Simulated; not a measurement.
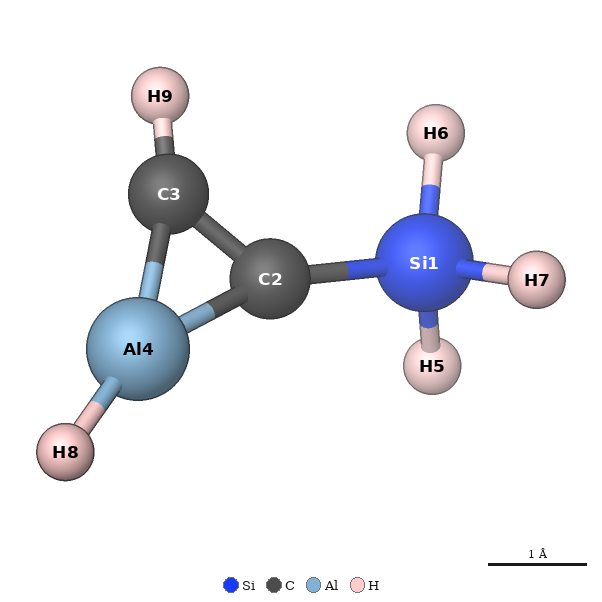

Orthographic view. Distant atoms are faded towards the background colour. The computed structure is the end point of a PBE0-D4/def2-TZVP optimisation. No frequency run is at hand to confirm it as a minimum.

Give the geometry as a Z-matrix, atoms in numerical order, with these reference atoms: 2 to 1; 3 to 2, 1; 4 to 3, 2, 1; 5 to 1, 2, 3; 6 to 1, 5, 2; 7 to 1, 5, 6; 8 to 4, 3, 2; 9 to 3, 2, 1.

```
Si 
C    1   1.850
C    2   1.372   1   131.4
Al   3   1.848   2    69.2   1   180.0
H    1   1.488   2   109.8   3  -120.9
H    1   1.492   5   108.7   2  -122.7
H    1   1.488   5   107.9   6  -117.7
H    4   1.568   3   158.8   2   180.0
H    3   1.090   2   126.8   1     0.0
```

The PBE0-D4/def2-TZVP run behind this (9 atoms in its input) took 55 s of wall time on 2 threads of Intel Xeon Platinum 8259CL. The host was shared, and the program was a development build.
